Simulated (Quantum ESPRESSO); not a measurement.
# Gap and tunnelling decay at a withheld lattice constant: CaF2, fluorite type

Method. Quantum ESPRESSO 7.5 (pw.x, pwcond.x with ikind = 0), PBE, GBRV ultrasoft, cubic crystals. κ is the slowest decay along [001] at mid-gap among three points across the current.

```
a (Å)  gap on the mesh (eV)  κ (1/Å)
5.196                 8.233    0.541
5.362                 7.628    0.528
5.528                 7.078    0.517
5.860                 6.133    0.496
```

To predict: What are gap and κ at a = 5.694 Å?

By hand: A line through the rows at 5.528 and 5.860 Å gives a gap of 7.078 + 0.500 × (6.133 − 7.078) = 6.61 eV and κ = 0.506 1/Å. The two-band model κ = 0.5123 √(m* E_g/4) needs m* = 0.576 at 5.528 Å; with that mass and the new gap, κ = 0.499 1/Å.

**Check.** The gap is 6.582 eV and κ = 0.506 1/Å. The line misses the gap by +0.024 eV and κ by +0.1 %; the two-band estimate misses κ by −1.3 %.

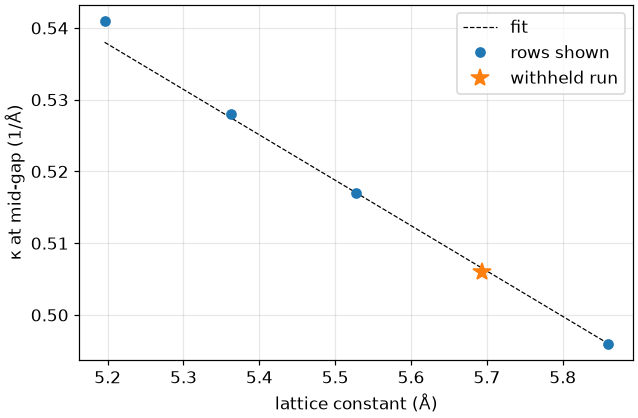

The rows shown, the fit and the withheld run.

Caveats: The structure type is imposed. Local and semilocal gaps and decay constants are too small; no spin-orbit coupling. For an indirect gap m* is a fitting number alone.

Wall times in the study that this comes from, which may hold more runs than are used here (PBE, CaF2, 6 atoms), all on 4 MPI ranks of Intel Xeon 6975P-C (Granite Rapids), shared host:

| program | run | k-mesh | cutoff | runs | wall time |
| --- | --- | --- | --- | --- | --- |
| Quantum ESPRESSO's pw.x | SCF | 6×6×6 | 40 Ry | 5 | 6.4 to 8.8 s each |
| Quantum ESPRESSO's pwcond.x | complex bands | – | – | 5 | 54 to 70 s each |

Each time is that of one step. Some steps read the files of earlier runs, which need not all be listed here.

[Logs are printed without paths, hosts, clocks, repeated set-up lines and the standing remarks that a program may print on its own settings, such as how far it seeks lower states.]
